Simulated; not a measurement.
**Br3FSn: density, localisation and related maps**

```xyz
5

F    -0.5598   -0.1081    1.8429
Sn   -0.0021   -0.0167    0.0310
Br    1.9689   -1.4298   -0.1682
Br   -1.8552   -0.8383   -1.3153
Br    0.4980    2.3193   -0.4318
```

Geometry: PBE0-D4/def2-TZVP; core potentials replace the inner electrons of Sn.

These are results of RKS PBE0-D4/def2-TZVPP, not measurements.

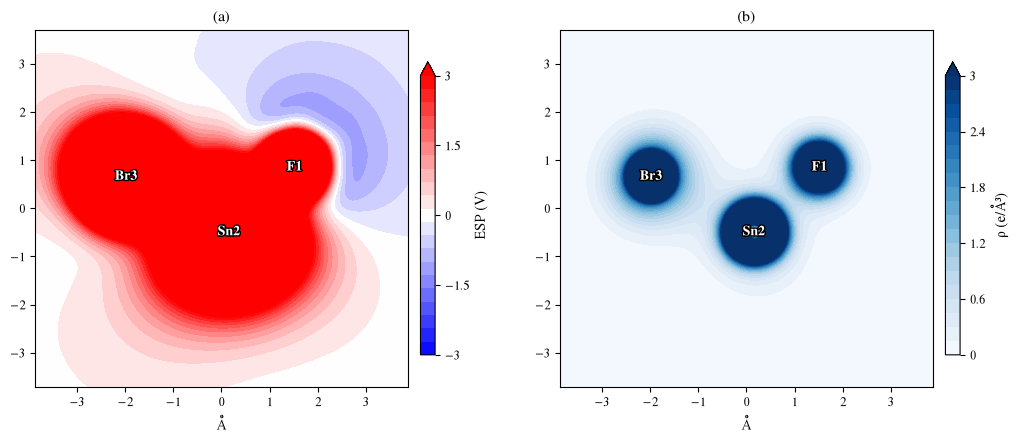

Figure 1. (a) molecular electrostatic potential; (b) electron density on the plane of atoms F1, Sn2 and Br3.

Question: What do the fields say about this system?

Answer:
- Atoms in the plane: F, Sn and Br.
- Sn–F (1.90 Å): ρ at the midpoint is about 0.89 e/Å³.
- Sn–Br (2.43 Å): the density is about 0.6 e/Å³ at the midpoint.
- In this plane, outside the dense part of the molecule, the potential is most negative (−1.1 V) near F1.

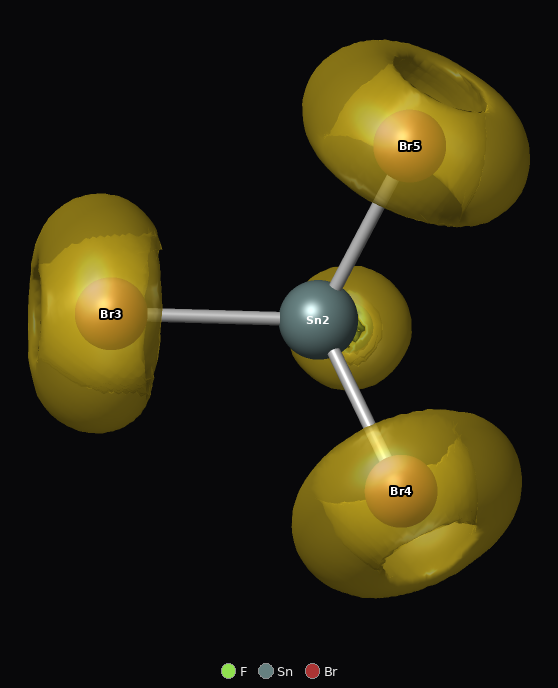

Figure 2. Isosurface of the electron localisation function at 0.8 (yellow), seen at a tilt. Core shells and regions of very low density are left out.

Question: Identify the bonds, lone pairs and shells in this picture.

Answer: At this value the surface marks out three rings or bowls of non-bonding electrons around Br and one region wrapped around F (its valence shell). Along the contacts the grid gives the following. Sn–F (1.90 Å): the ELF peaks at about 0.80 in the valence shell of F, 0.5 Å from its nucleus, and drops to about 0.15 between the two atoms. Sn–Br (2.43 Å): the ELF peaks at about 0.75 in the valence shell of Br, 1.0 Å from its nucleus, and drops to about 0.20 between the two atoms.

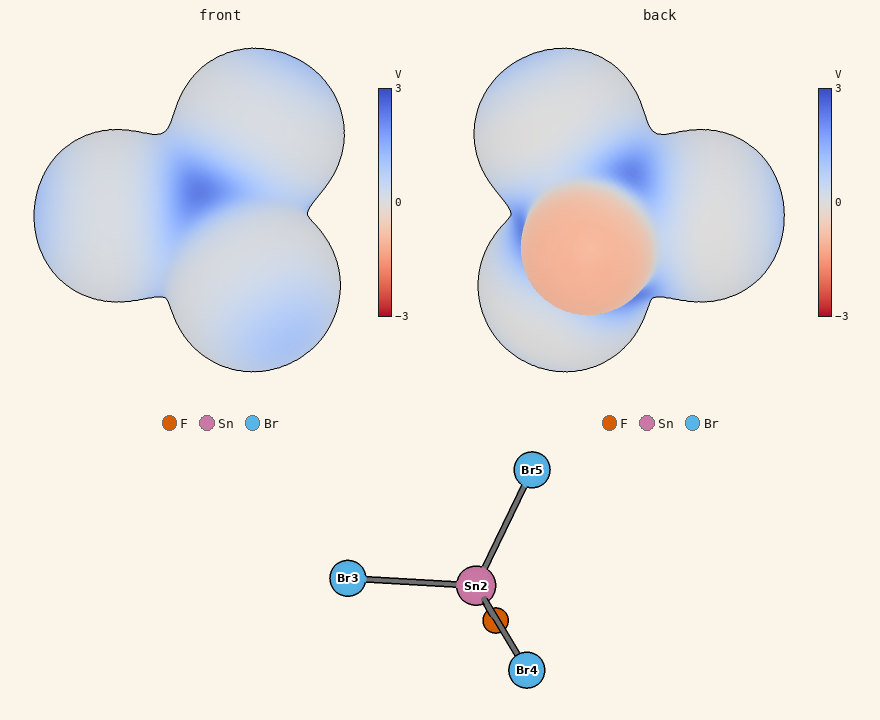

Figure 3. The electrostatic potential painted on the density surface at 0.002 e/bohr³, seen from the front and from behind; red is negative and blue positive. The bare structure is drawn below in the same view.

Question: Where is the surface potential most negative and most positive?

Answer: The most negative region (about −1.1 V, or −25 kcal/mol for a unit charge) lies over F1, the most positive (about +2.1 V, or +48 kcal/mol for a unit charge) over Sn2. Br3 shows a σ-hole: about +0.9 V, or +21 kcal/mol for a unit charge at the tip opposite its bond, against about +0.1 V on its flanks. Br4 shows a σ-hole: about +0.9 V, or +21 kcal/mol for a unit charge at the tip opposite its bond, against about +0.1 V on its flanks. Br5 shows a σ-hole: about +0.9 V, or +21 kcal/mol for a unit charge at the tip opposite its bond, against about +0.1 V on its flanks.

The PBE0-D4/def2-TZVPP single point behind this (5 atoms in its input) took 6.5 s (wall time) on 4 threads of Arm Neoverse V1. Launch command: `dft run in.yaml --threads 4 --pin off --events-out ev --progress --plain --max-ram 11315MiB`. The host was shared, and the program was a development build.
